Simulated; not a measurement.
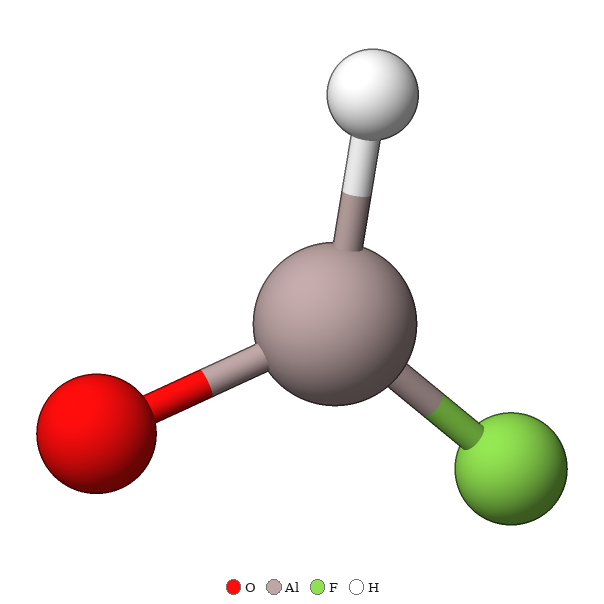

Rendered structure (ball-and-stick style). Every bond is drawn as one stick, whatever its order.

State: neutral, doublet. Computed geometry: PBE0-D4/def2-TZVP optimisation.

Description:

Formula AlFHO. SMILES: `[O][AlH][F]`. The point group is Cs. It is an open-shell species. All atoms lie on one plane. Coordination: 1 Al trigonal planar.

More results for the same structure follow; atom numbers are the same in all pictures, views and colours differ.

### Geometry

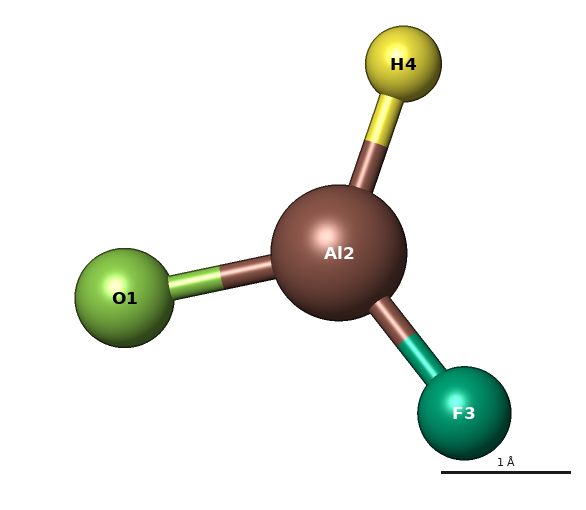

Atoms carry their numbers in the input.

Give the bond lengths.

```json
{"bond": "O1–Al2", "length (Å)": "1.731"}
{"bond": "Al2–F3", "length (Å)": "1.641"}
{"bond": "Al2–H4", "length (Å)": "1.564"}
```

### Dipole moment

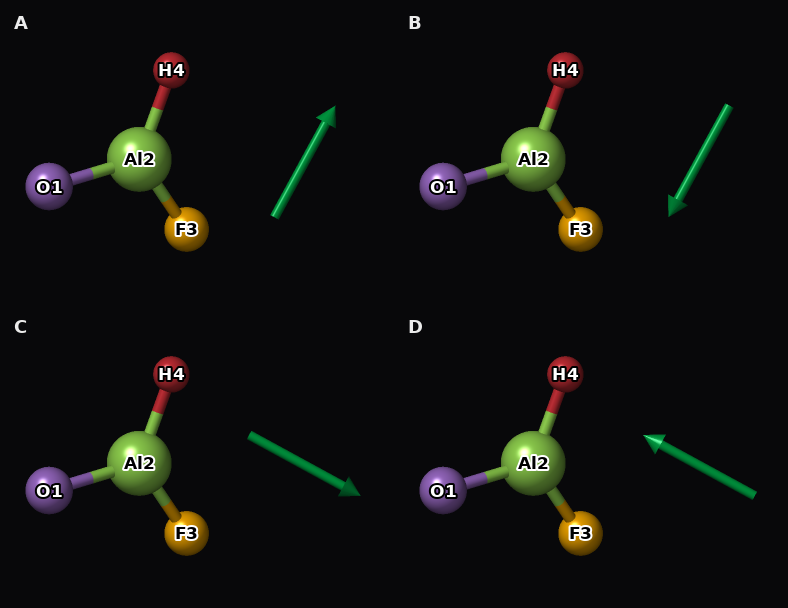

The same molecule four times, each with an arrow. Properties computed with UKS B3LYP-D4/def2-TZVPP.

**Which arrow points along the dipole moment, from the negative to the positive end?**

A. The dipole moment is 1.42 D; it points from the side of O1 to the side of H4 (the outermost atoms at the two ends).

### Charges

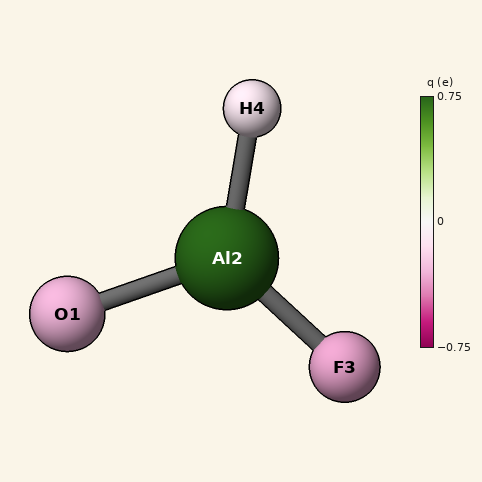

Atoms are coloured by their Mulliken charges. Properties computed with UKS ωB97M-V/def2-TZVPP.

Give the Mulliken charges atom by atom.

```csv
atom,value (e)
O1,−0.30
Al2,0.73
F3,−0.34
H4,−0.09
```

### Vibrations

Harmonic vibrations computed with UKS PBE0-D4/def2-TZVP at a stationary point of the same level.

**List the wavenumbers.**

6 modes: 219, 476, 598, 759, 905, 2011 cm⁻¹.

Mulliken values depend strongly on the basis set and can even reverse the polarity of a bond.

Wall-clock times with 4 atoms in the input: B3LYP-D4/def2-TZVPP single point, 6 s; wB97M-V/def2-TZVPP single point, 17 s; PBE0-D4/def2-TZVP relaxation, 24 s; PBE0-D4/def2-TZVP vibrational analysis, 32 s. They ran on 2 threads (processor not recorded). This isn't a like-for-like benchmark. The program was a development build.
